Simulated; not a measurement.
ClH4NSi···H2

Input file:

```
crystal:
  periodic: [false, false, false]
  atoms:
    - { symbol: Si, position_ang: [0.0, 0.0, 0.0] }
    - { symbol: H, position_ang: [0.0, 0.0, 1.81] }
    - { symbol: Cl, position_ang: [2.0086, 0.0, -0.7093] }
    - { symbol: H, position_ang: [-0.6877, 1.1914, -0.4862] }
    - { symbol: H, position_ang: [-0.6877, -1.1914, -0.4862] }
    - { symbol: "N", position_ang: [1.1118, 1.6767, 0.6685] }
    - { symbol: H, position_ang: [1.9684, 1.5363, 1.2769] }
    - { symbol: H, position_ang: [0.8112, 2.6555, 0.3943] }
    - { symbol: H, position_ang: [0.5486, 0.8273, 1.7642] }
basis:
  gaussian: { orbitals: def2-SVP }
hamiltonian:
  xc: pbe0
relax:
  f_tol: 0.15
  max_steps: 25
  restrain:
    - { distance: [0, 5], at: 1.82, k: 30.0 }
    - { distance: [8, 1], at: 0.66, k: 30.0 }
    - { distance: [0, 1], at: 2.66, k: 30.0 }
    - { distance: [8, 5], at: 2.26, k: 30.0 }
output:
  orbitals: {}
```

Launched as:

```sh
dft run input.yaml --threads 1 --pin off --max-ram 2048MiB --backend cpu --events-out ev --progress --plain --runs-dir out
```

The fields are those of the run's last geometry, not of the input's.

Not at a stationary point (largest force 1.8 eV/Å).

Computed with an electronic-structure code, RKS PBE0/def2-SVP.

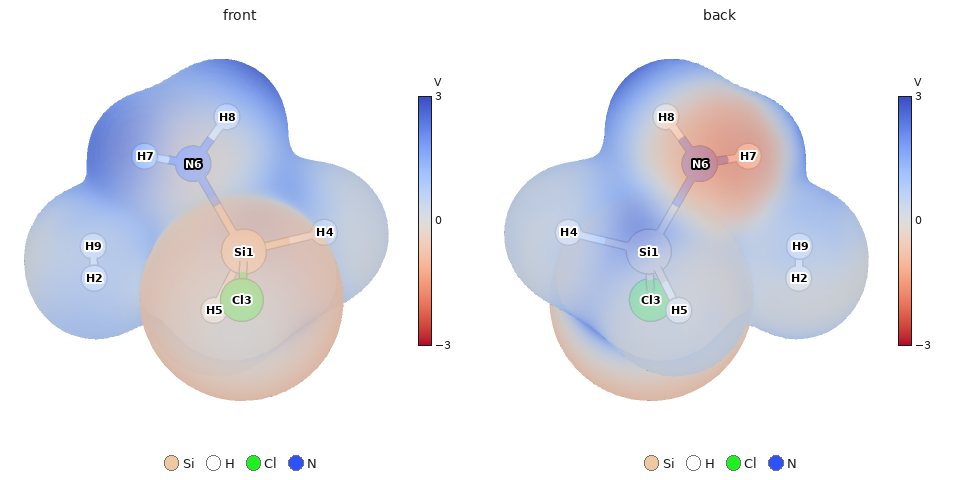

Figure 1. The molecular electrostatic potential painted on the density surface at 0.004 e/bohr³, seen from the front and from behind; red is negative and blue positive.

**Where is the surface potential most negative and most positive?**

The most negative region (about −1.4 V) lies over N6, the most positive (about +2.3 V) over H7 and H8. N6 is a likely acceptor of a hydrogen bond.

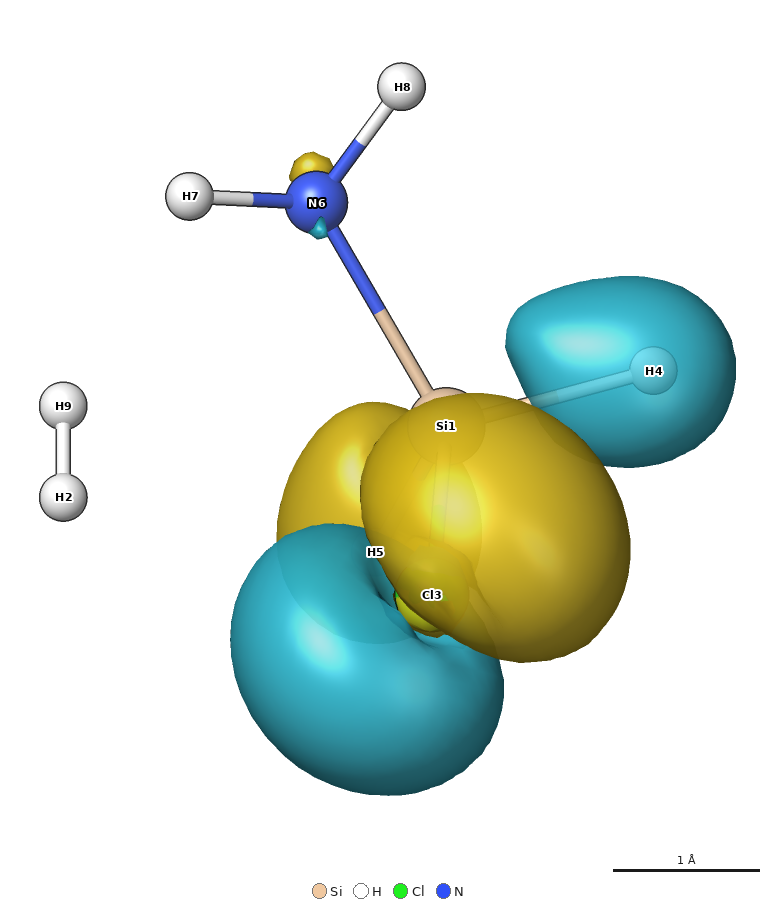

Figure 2. The HOMO−1 at ±0.15 Å⁻³ᐟ² (yellow and cyan are the two phases), seen across its widest extent.

**Describe this orbital and give its energy.**

It lies mainly on Cl3 (about 70 %), Si1 (about 15 %), H5 (about 10 %) and H4 (about 5 %); largely a lone pair of Cl3. Its energy is −8.64 eV.

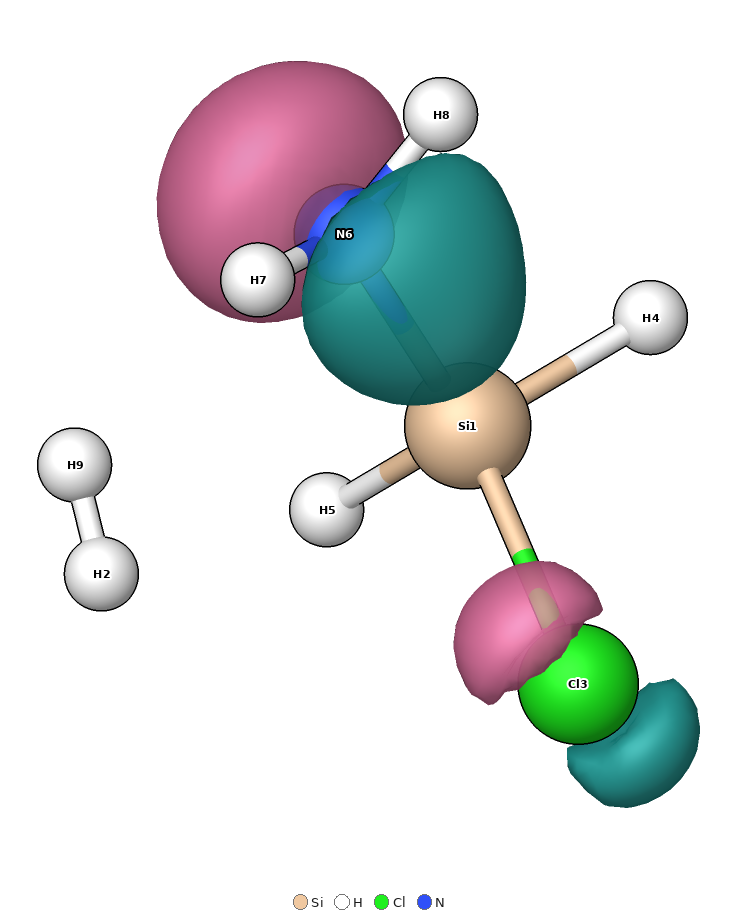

Figure 3. The HOMO at ±0.2 Å⁻³ᐟ² (teal and pink are the two phases), seen at a tilt.

**Where does this orbital lie, and at what energy?**

By Hirshfeld shares it lies mainly on N6 (about 65 %) and Cl3 (about 15 %). Its energy is −7.72 eV.

The PBE0/def2-SVP relaxation behind this (9 atoms in its input) took 60 s on one thread of Arm Neoverse V1, with a peak memory of 0.15 GiB. The host was shared, and the program was a development build.
